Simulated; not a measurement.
# CaGeS3 (model cell, started as cubic perovskite with Ge in the octahedra), mode at Γ of 104.6i cm⁻¹, pattern of space group no. 161: energy from the parent against largest atomic shift, fitted and tested on a withheld row

System: CaGeS3 (model cell, started as cubic perovskite with Ge in the octahedra), mode at Γ of 104.6i cm⁻¹, pattern of space group no. 161, 2 Ca, 2 Ge and 6 S in the cell. Cell as run: a = 6.365, b = 6.365, c = 6.365 Å, angles 64.2, 64.2, 64.2°, 10 atoms. From the study “What CaGeS3 in R-3c, a phase reached by a soft mode distorts into”.

Method: DFT PBEsol, scalar-relativistic, plane waves, PAW; PAW set soft_1. Settings shared by all rows: cutoff 420 eV, 6×6×6 k-mesh. Each path keeps the symmetry of its pattern, so a lower phase may lie along a pattern not tried. The starting cell was built on a prototype and not taken from a measurement, so the phase need not exist.

The table, with one value held back:

| largest atomic shift (Å) | energy from the parent (meV/atom) |
| --- | --- |
| 0 | 0.00 |
| 0.04 | -0.55 |
| 0.08 | -2.12 |
| 0.14 | -6.05 |
| 0.22 | -10.69 |
| 0.32 | ? |
| 0.45 | 34.30 |

**Question.** Choose a law, fit it, and give the withheld energy from the parent (largest atomic shift = 0.32 Å).

**Law.** Measured from the parent, where it is zero, the energy is expanded in even powers of the amplitude, as for a mode whose two signs are alike. In symbols, E = c2 u² + c4 u⁴ + c6 u⁶, with energy from the parent in meV/atom.

**Fit.** Least squares on 5 rows gives c2 = -365.948, c4 = 3104.12 and c6 = -2274.15.

| largest atomic shift (Å) | computed | fit | computed − fit |
| --- | --- | --- | --- |
| 0.04 | -0.55 | -0.578 | 0.028 |
| 0.08 | -2.12 | -2.216 | 0.096 |
| 0.14 | -6.05 | -5.997 | -0.053 |
| 0.22 | -10.69 | -10.698 | 0.008 |
| 0.45 | 34.30 | 34.300 | 0.000 |

The quadratic term is negative, so the parent is unstable along this mode; the fit's minimum lies at u = 0.252 Å, 11.3 meV/atom down.

**Prediction.** At largest atomic shift = 0.32 Å the law predicts -7.366 meV/atom. The computed value is -7.87 meV/atom, 0.504 below the prediction (6.8 % of it). The row lies between fitted rows, so this is an interpolation. The miss is 10 times the rms residual of the fit, 0.050.

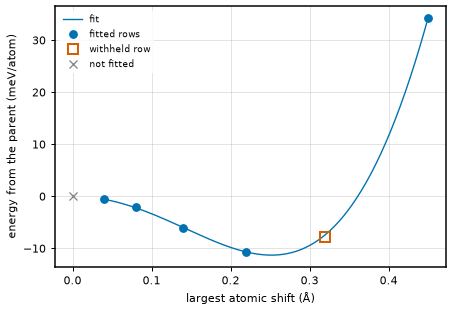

The rows, the fitted law and the withheld row.

Measured cost of this study's runs, whether or not they are used above (PBEsol, CaGeS3, cutoff 420 eV), all on 4 threads of Arm Neoverse V1, shared host:

| run | atoms | charge | k-mesh | q-mesh | runs | wall time |
| --- | --- | --- | --- | --- | --- | --- |
| SCF | 5 | 0 | 4×4×4 | – | 1 | 1.2 s |
| cell relaxation | 5 | 0 | 8×8×8 | – | 2 | 6.3 to 8.4 s each |
| SCF | 5 | 0 | 8×8×8 | – | 1 | 3.1 s |
| DFPT phonons | 5 | 0 | 8×8×8 | – | 1 | 47 s |
| DFPT phonons | 5 | 0 | 8×8×8 | 4×4×4 | 1 | 18 min |
| SCF | 20 | 0 | 6×6×6 | – | 24 | 37 to 92 s each |
| cell relaxation | 20 | 0 | 6×6×6 | – | 3 | 8.5 to 13 min each |
| SCF | 10 | 0 | 8×8×8 | – | 24 | 6.7 to 24 s each |
| cell relaxation | 10 | 0 | 8×8×8 | – | 5 | 30 s to 2.5 min each |
| SCF | 10 | +1 | 8×8×8 | – | 1 | 24 s |
| DFPT phonons | 10 | 0 | 8×8×8 | – | 2 | 16 to 20 min each |
| cell relaxation | 10 | 0 | 6×6×6 | – | 1 | 15 s |
| DFPT phonons | 10 | 0 | 6×6×6 | – | 1 | 5.1 min |
| SCF | 10 | 0 | 6×6×6 | – | 8 | 6.9 to 27 s each |

[Hosts, paths, dates, database ids (printed as entryN), source tags and the programs' standing remarks are cut or masked in the printed files.]
